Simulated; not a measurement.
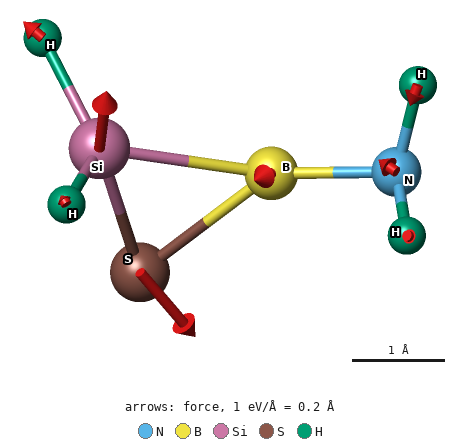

Starting geometry of BSiNH$_{4}$S with the computed forces as red arrows. The picture is a ball-and-stick view, seen at a tilt.

The run was meant to prepare an end point of a later path (inversion) calculation, from a guessed geometry; whether the relaxed structure still is that end point isn't judged here.

Level of theory: RKS PBE-D4/def2-SVP.

The input:
```yaml
crystal:
  periodic: [false, false, false]
  atoms:
    - { symbol: "N", position_ang: [-0.7628, 1.6058, -0.3699] }
    - { symbol: B, position_ang: [-0.6079, 0.1435, -0.3437] }
    - { symbol: Si, position_ang: [0.5298, -1.2962, 0.3981] }
    - { symbol: S, position_ang: [-0.2269, -1.483, -1.3831] }
    - { symbol: H, position_ang: [0.0713, 2.0585, -0.7778] }
    - { symbol: H, position_ang: [-0.8971, 1.9842, 0.6082] }
    - { symbol: H, position_ang: [2.0272, -0.9947, 0.3498] }
    - { symbol: H, position_ang: [-0.0415, -2.0753, 1.4626] }
basis:
  gaussian: { orbitals: def2-SVP }
hamiltonian:
  xc: pbe
  dispersion: d4
relax:
  f_tol: 0.015
  max_steps: 40
output:
  orbitals: {}
```

Run as
```bash
dft run input.yaml --threads 1 --pin off --max-ram 2048MiB --backend cpu --events-out ev --progress --plain --runs-dir out
```

> What follows when this structure is relaxed?

It isn't relaxed: the largest force vector, on S4, is 5.75 eV/Å. The final displacements have little in common with the starting forces (cosine between the two patterns 0.30). The energy falls by 202.1 kJ/mol in 11 geometry steps. Largest force component: 4.9 eV/Å at the start, 0.0083 eV/Å at the end. The largest move after the best rigid fit is that of H5, 1.16 Å. Largest moves by element: H 1.16 Å, B 0.45 Å, S 0.43 Å, Si 0.19 Å, N 0.17 Å. Near-neighbour distances that change, for instance: Si3–S4 1.944 → 2.210 Å, B2–S4 1.967 → 1.817 Å, N1–B2 1.471 → 1.393 Å, Si3–H8 1.438 → 1.503 Å. Among the angles between lasting bonds that change: Si3–B2–S4 59.0° → 71.9°, B2–N1–H5 111.0° → 123.0°, N1–B2–S4 146.4° → 135.3°. Among other motions, torsion angles change about B2–S4 by about 40°. Cost: 37 s on 1 thread of Arm Neoverse V1, on a shared host, peak memory 0.14 GiB.
